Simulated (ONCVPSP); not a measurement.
# Zn: generating and testing an ONCV potential

Aim: build the potential from the settings below, then test how well it stands in for the atom: other configurations, scattering, ghost states and the plane-wave cutoff that it needs.

The numbers are computed with ONCVPSP 4.0.1.1 (patched build) (LDA (Perdew-Wang 92), scalar-relativistic, spin-unpolarised reference atom).

15 further runs of the same task are left out: 3 that didn't finish, 12 set aside as unsound or not needed.

### Step 1. Starting point

The settings as typed:

```
element                 : zinc (Zn, Z = 30)
type                    : optimised norm-conserving Vanderbilt (ONCV)
frozen core             : [Ne]
valence charge          : 20
reference configuration : 3s2 3p6 3d10 4s1 (charge +1)
partial waves           : 3s+4s: rc 0.95 bohr, ncon 4, nbas 7, qcut 11.3 1/bohr, 2 projectors; 3p: rc 0.65 bohr, ncon 4, nbas 7, qcut 10.5 1/bohr, 3 projectors, debl 0.5 Ha; 3d: rc 0.95 bohr, ncon 5, nbas 10, qcut 17.8 1/bohr, 2 projectors, debl 2.5 Ha
local potential         : polynomial inside 0.65 bohr (lpopt 5, dvloc0 0 Ha)
core correction         : not asked for
```

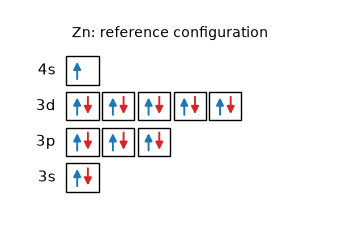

The outer shells as boxes. The arrows follow Hund's rule for the drawing; the calculation itself is spin-unpolarised.

An earlier all-electron run gives the scale for the radii.

All-electron outer shells of the reference configuration (LDA (PZ), scalar-relativistic, ld1.x):

| shell | level (eV) | outermost node (bohr) | outermost maximum (bohr) |
| --- | --- | --- | --- |
| 2p | -1013.07 | – | 0.15 |
| 3s | -138.38 | 0.28 | 0.59 |
| 3p | -93.02 | 0.25 | 0.59 |
| 3d | -20.12 | – | 0.56 |
| 4s | -14.35 | 0.85 | 1.99 |
| 4p | -8.00 | 0.92 | 2.52 |

### Step 2. The generation run

The input, Zn.dat:

```
# ATOM AND REFERENCE CONFIGURATION
# atsym  z   nc   nv     iexc    psfile
  Zn 30.00    3    4  -001012      upf
#
#   n    l    f
    1    0    2.00
    2    0    2.00
    2    1    6.00
    3    0    2.00
    3    1    6.00
    3    2   10.00
    4    0    1.00
#
# PSEUDOPOTENTIAL AND OPTIMIZATION
# lmax
    2
#
#   l,   rc,      ep,       ncon, nbas, qcut
    0    0.95    0.00    4    7   11.30
    1    0.65    0.00    4    7   10.50
    2    0.95    0.00    5   10   17.80
#
# LOCAL POTENTIAL
# lloc, lpopt,  rc(5),   dvloc0
    4    5    0.65    0.00
#
# VANDERBILT-KLEINMAN-BYLANDER PROJECTORs
# l, nproj, debl
    0    2    1.80
    1    3    0.50
    2    2    2.50
#
# MODEL CORE CHARGE
# icmod, fcfact, rcfact
    0    0.00    0.00
#
# LOG DERIVATIVE ANALYSIS
# epsh1, epsh2, depsh
   -7.00    5.00    0.04
#
# OUTPUT GRID
# rlmax, drl
    6.00    0.01
#
# TEST CONFIGURATIONS
# ncnf
    4
# nvcnf
#   n    l    f
    4
    3    0    2.00
    3    1    6.00
    3    2   10.00
    4    0    2.00
#
    4
    3    0    2.00
    3    1    6.00
    3    2   10.00
    4    0    0.00
#
    4
    3    0    2.00
    3    1    6.00
    3    2    9.00
    4    0    0.00
#
    5
    3    0    2.00
    3    1    6.00
    3    2   10.00
    4    0    0.00
    4    1    1.00
#
```

The run is started by

```sh
$ oncvpsp.x < Zn.dat > Zn.out
```

Output in Zn.out (without the consistency checks and plot data):

```text
ONCVPSP  (Optimized Norm-Conservinng Vanderbilt PSeudopotential)
scalar-relativistic version 4.0.1.1, modified

#   n    l    f        energy (Ha)
    1    0    2.00    -3.4974330E+02
    2    0    2.00    -4.2840990E+01
    2    1    6.00    -3.7229276E+01
    3    0    2.00    -5.0853462E+00
    3    1    6.00    -3.4186790E+00
    3    2   10.00    -7.3944773E-01
    4    0    1.00    -5.2704220E-01

Reference configufation results
  iterations    29
  all-electron total energy (Ha)   -1.79294594D+03

Begin loop to  construct optimized pseudo wave functions
and semi-local pseudopoentials for all angular momenta

Calculating optimized projector #   1

 for l=   0

    Fraction of norm inside rc  0.857395
    Optimizing pswf for qcut=  11.30 a_B^-1,  ecut=  63.90 Ha
    Residual kinetic energy error=  1.18D-04 Ha

    Energy error per electron        Cutoff
         Ha          eV             Ha
         0.01000     0.27211       43.43
         0.00100     0.02721       54.62
         0.00010     0.00272       65.51
         0.00001     0.00027      140.33

Calculating optimized projector #   2

 for l=   0

    Fraction of norm inside rc  0.033317
    Optimizing pswf for qcut=  11.30 a_B^-1,  ecut=  63.90 Ha
    Residual kinetic energy error=  3.67D-05 Ha

    Energy error per electron        Cutoff
         Ha          eV             Ha
         0.01000     0.27211       31.01
         0.00100     0.02721       47.63
         0.00010     0.00272       59.20
         0.00001     0.00027       91.06

WARNING wellstate: negative energy specified for n= 4 l=  1
WARNING scattering state with energy  0.25000000
WARNING will be used for the first projector

   Wellstate for l =  1  n =  4
     eigenvalue =   0.2500
     asymptotic potential =   0.7500
     half-point radius =  1.7738

   Wellstate for l =  1  n =  5
     eigenvalue =   0.7500
     asymptotic potential =   1.2500
     half-point radius =  3.7793

Calculating optimized projector #   1

 for l=   1

    Fraction of norm inside rc  0.463502
    Optimizing pswf for qcut=  10.52 a_B^-1,  ecut=  55.29 Ha
    Residual kinetic energy error=  5.84D-03 Ha

    Energy error per electron        Cutoff
         Ha          eV             Ha
         0.01000     0.27211       38.44
         0.00100     0.02721      245.78
         0.00010     0.00272      330.84
         0.00001     0.00027      383.00

Calculating optimized projector #   2

 for l=   1

    Fraction of norm inside rc  0.036856
    Optimizing pswf for qcut=  10.52 a_B^-1,  ecut=  55.29 Ha
    Residual kinetic energy error=  6.01D-04 Ha

    Energy error per electron        Cutoff
         Ha          eV             Ha
         0.01000     0.27211       29.33
         0.00100     0.02721       41.42
         0.00010     0.00272      259.80
         0.00001     0.00027      467.45

Calculating optimized projector #   3

 for l=   1

    Fraction of norm inside rc  0.019627
    Optimizing pswf for qcut=  10.52 a_B^-1,  ecut=  55.29 Ha
    Residual kinetic energy error=  3.28D-04 Ha

    Energy error per electron        Cutoff
         Ha          eV             Ha
         0.01000     0.27211       26.70
         0.00100     0.02721       37.68
         0.00010     0.00272      147.46
         0.00001     0.00027      441.76

   Wellstate for l =  2  n =  5
     eigenvalue =   1.7606
     asymptotic potential =   2.2606
     half-point radius =  3.2513

Calculating optimized projector #   1

 for l=   2

    Fraction of norm inside rc  0.644299
    Optimizing pswf for qcut=  17.82 a_B^-1,  ecut= 158.69 Ha
    Residual kinetic energy error=  2.11D-06 Ha

    Energy error per electron        Cutoff
         Ha          eV             Ha
         0.01000     0.27211      102.66
         0.00100     0.02721      122.55
         0.00010     0.00272      137.41
         0.00001     0.00027      149.83

Calculating optimized projector #   2

 for l=   2

    Fraction of norm inside rc  0.045844
    Optimizing pswf for qcut=  17.82 a_B^-1,  ecut= 158.69 Ha
    Residual kinetic energy error=  1.01D-06 Ha

    Energy error per electron        Cutoff
         Ha          eV             Ha
         0.01000     0.27211       86.28
         0.00100     0.02721      111.43
         0.00010     0.00272      130.68
         0.00001     0.00027      146.17

Construct Vanderbilt / Kleinmman-Bylander projectors

B matrix Hermiticity error, ll=   0
   1   2    6.6391E-04

  Orthonormal projector coefficients  2.9789E+01  4.5645E+00

B matrix Hermiticity error, ll=   1
   1   2    5.8178E-04
   1   3   -4.9114E-04
   2   3    1.8996E-05

  Orthonormal projector coefficients -4.1811E+02  2.2931E+01  8.0790E+00

B matrix Hermiticity error, ll=   2
   1   2   -2.8733E-04

  Orthonormal projector coefficients -1.3948E+01 -3.6973E+00

Pseudoatom total energy -225.339362

Diagnostic tests using Vanderbilt-Kleinman-Bylander pseudopotentials
  1 or more projectors used as specified by nproj input data

   l    rcore       rmatch      e in        delta e   norm test  slope test

   0   0.9522510   0.9811634  -5.0853462  -0.0000128   1.0002509   1.0002619
   0   0.9522510   0.9811634  -0.5270422   0.0000164   1.0001058   1.0000911

   1   0.6532489   0.6730829  -3.4186790  -0.0000899   1.0002452   1.0004206
   1   0.6532489   0.6730829   0.2500000   0.0001421   1.0006674   1.0006674
   1   0.6532489   0.6730829   0.7500000   0.0001468   1.0006934   1.0006934

   2   0.9522510   0.9811634  -0.7394477  -0.0000118   1.0001627   1.0001643
   2   0.9522510   0.9811634   1.7605523  -0.0000252   1.0004390   1.0004390

 Testing for bound ghosts
   n   l    E NL Schr. Eq   E Basis Diag.   E Cutoff

   1   0       -5.085359       -5.085307    208.53
   2   0       -0.527026       -0.117775    208.53

       1                      -26.835841    706.40  WARNING - GHOST(-)
   2   1       -3.418769       -3.395303    706.40

   3   2       -0.739460       -0.722885    610.93

 Testing for highly-localized positive-energy ghosts
       l    <radius>/rc     E Basis Diag.   E Cutoff

       0        0.942883       25.284527    208.53  WARNING - GHOST(+)

Test configuration 0

   n   l     f        eae           eps        diff
   1   0  2.0000 -349.74329990
   2   0  2.0000  -42.84098997
   2   1  6.0000  -37.22927650
   3   0  2.0000   -5.08534615   -5.08535899   -1.28D-05
   3   1  6.0000   -3.41867902   -3.41876891   -8.99D-05
   3   2 10.0000   -0.73944773   -0.73945953   -1.18D-05
   4   0  1.0000   -0.52704220   -0.52702578    1.64D-05

    Total energies and differences
      AE_ref= -1.79294594D+03  AE_tst= -1.79294594D+03  dif=  0.00D+00
      PS_ref= -2.25339362D+02  PS_tst= -2.25339362D+02  dif= -8.53D-13
      PSP excitation error=  8.53D-13

Test configuration 1

   n   l     f        eae           eps        diff
   1   0  2.0000 -349.38344836
   2   0  2.0000  -42.48855167
   2   1  6.0000  -36.87619621
   3   0  2.0000   -4.72695777   -4.72729878   -3.41D-04
   3   1  6.0000   -3.05987436   -3.06020646   -3.32D-04
   3   2 10.0000   -0.38309772   -0.38302854    6.92D-05
   4   0  2.0000   -0.22856357   -0.22857827   -1.47D-05

    Total energies and differences
      AE_ref= -1.79294594D+03  AE_tst= -1.79332020D+03  dif= -3.74D-01
      PS_ref= -2.25339362D+02  PS_tst= -2.25713663D+02  dif= -3.74D-01
      PSP excitation error=  4.05D-05

Test configuration 2

   n   l     f        eae           eps        diff
   1   0  2.0000 -350.15965261
   2   0  2.0000  -43.24567287
   2   1  6.0000  -37.63496647
   3   0  2.0000   -5.49784886   -5.49738112    4.68D-04
   3   1  6.0000   -3.83154102   -3.83125964    2.81D-04
   3   2 10.0000   -1.14754769   -1.14767611   -1.28D-04

    Total energies and differences
      AE_ref= -1.79294594D+03  AE_tst= -1.79225640D+03  dif=  6.90D-01
      PS_ref= -2.25339362D+02  PS_tst= -2.24649817D+02  dif=  6.90D-01
      PSP excitation error= -1.12D-05

Test configuration 3

   n   l     f        eae           eps        diff
   1   0  2.0000 -350.95085343
   2   0  2.0000  -44.05598746
   2   1  6.0000  -38.44329556
   3   0  2.0000   -6.26701871   -6.26797391   -9.55D-04
   3   1  6.0000   -4.59331638   -4.59390006   -5.84D-04
   3   2  9.0000   -1.87682394   -1.87669793    1.26D-04

    Total energies and differences
      AE_ref= -1.79294594D+03  AE_tst= -1.79075350D+03  dif=  2.19D+00
      PS_ref= -2.25339362D+02  PS_tst= -2.23146721D+02  dif=  2.19D+00
      PSP excitation error= -1.99D-04

Test configuration 4

   n   l     f        eae           eps        diff
   1   0  2.0000 -349.81021230
   2   0  2.0000  -42.90411949
   2   1  6.0000  -37.29254549
   3   0  2.0000   -5.15237477   -5.15222087    1.54D-04
   3   1  6.0000   -3.48573428   -3.48571919    1.51D-05
   3   2 10.0000   -0.80433023   -0.80440155   -7.13D-05
   4   1  1.0000   -0.32886562   -0.32884425    2.14D-05

    Total energies and differences
      AE_ref= -1.79294594D+03  AE_tst= -1.79270988D+03  dif=  2.36D-01
      PS_ref= -2.25339362D+02  PS_tst= -2.25103298D+02  dif=  2.36D-01
      PSP excitation error= -3.09D-06
```

Wall time 7.4 s (1 thread of Neoverse-N1, shared host).

The projector energies used in the p channel were -3.419, 0.250, 0.750 Ha; the program set a typed value aside.

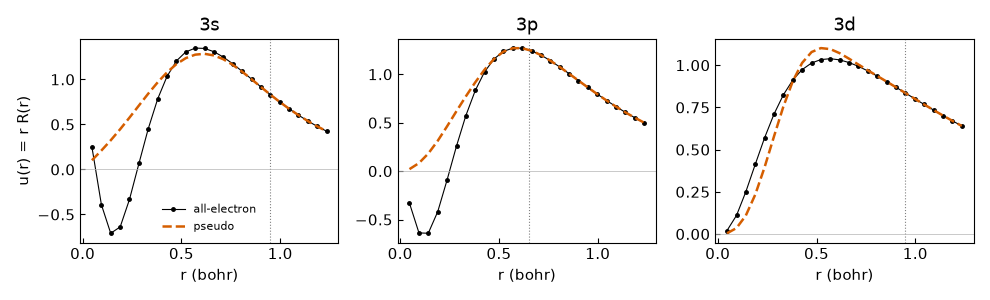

Bound waves of the atom and their pseudo partners (3s, 3p, 3d), with the matching radii dotted. The curves join 26 sampled radii, too few to resolve the innermost nodes.

### Step 3. Transferability, from the output's test configurations

Energies count from the reference configuration 3s2 3p6 3d10 4s1; the error is all-electron less pseudo.

```csv
valence configuration,charge,ΔE all-electron (eV),error AE − PS (meV)
3s2 3p6 3d10 4s2,0,-10.184,+1.1
3s2 3p6 3d10 4s0,+2,18.763,-0.3
3s2 3p6 3d9 4s0,+3,59.659,-5.4
3s2 3p6 3d10 4s0 4p1,+1,6.424,-0.1
```

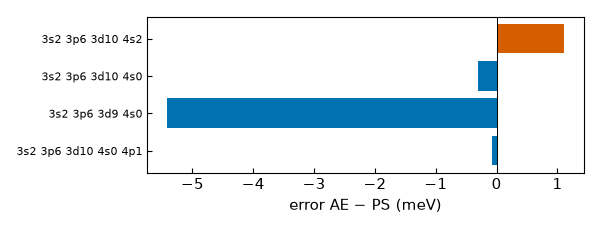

Error of the potential in each test configuration.

### Step 4. Does it scatter like the atom?

Taken from the files of the generation run. The phase is arctan(r·R′/R) of the radial function R, unwrapped, with energies in Ha. A pole is an energy at which the radial function vanishes at the test radius. The pseudo phase is shifted by a multiple of π to meet the all-electron one at the reference energy. Levels narrower than the energy grid can be missing from the poles. The last column is the largest difference on the grid between −0.5 and +0.5 Ha.

| channel | radius (bohr) | reference (Ha) | poles AE | poles PS | window around the reference with phases within 0.05 rad (Ha) | largest difference near zero (rad) |
| --- | --- | --- | --- | --- | --- | --- |
| s | 0.96 | -0.53 | -2.77 | -2.77 | the whole range | 0.000 |
| p | 0.66 | -3.42 | none | none | the whole range | 0.000 |
| d | 0.96 | -0.74 | 1.55 | 1.55 | the whole range | 0.000 |

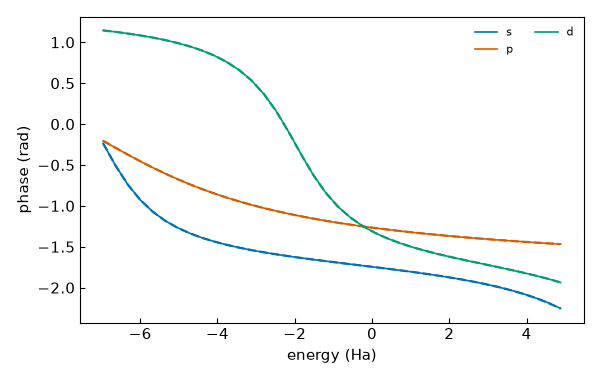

All-electron (solid) and pseudo (dashed) phases against energy.

### Step 5. Plane-wave cutoff and ghosts

Read off the output, the cutoffs (Ha) at which the residual kinetic energy of the hardest occupied pseudo-wave falls to 1 and 0.1 mHa per electron: 246 Ha and 331 Ha.

The program's own ghost test: GHOST(-) flagged for p at -730.2 eV; GHOST(+) flagged for s at 688.0 eV.

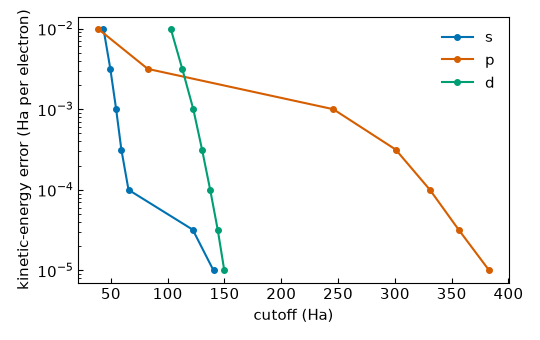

Convergence profile of the first projector's wave in each channel.

### Step 6. Summary of results

```
                                                quantity                          value
  cutoffs for 1 and 0.1 mHa per electron, occupied waves              246 Ha and 331 Ha
                                            bound ghosts                p at -730.24 eV
                                          GHOST(+) flags                    s at 688 eV
                            largest test error (AE − PS)  -5.4 meV, for 3s2 3p6 3d9 4s0
largest phase difference near zero energy, channels read                      0.000 rad
                 projector energies reset by the program     p: -3.419, 0.250, 0.750 Ha
```

A bound ghost (p) makes it unfit for use: electrons can fall into a state that the atom doesn't have. The worst unpolarised test, 3s2 3p6 3d9 4s0, is off by 5.4 meV on 59.7 eV; by total energies transferability rates as good. Atomic tests can pass in spite of a ghost, since they solve only for the levels asked. The potential is very hard: the looser tolerance needs 246 Ha. At the looser tolerance the 3p wave is the slowest; 3d needs 123 Ha. Near zero energy the phases of the channels with partial waves agree within 0.001 rad. The program also flags highly localised states, GHOST(+) (s). These are tests on the free atom; a crystal test is still owed.
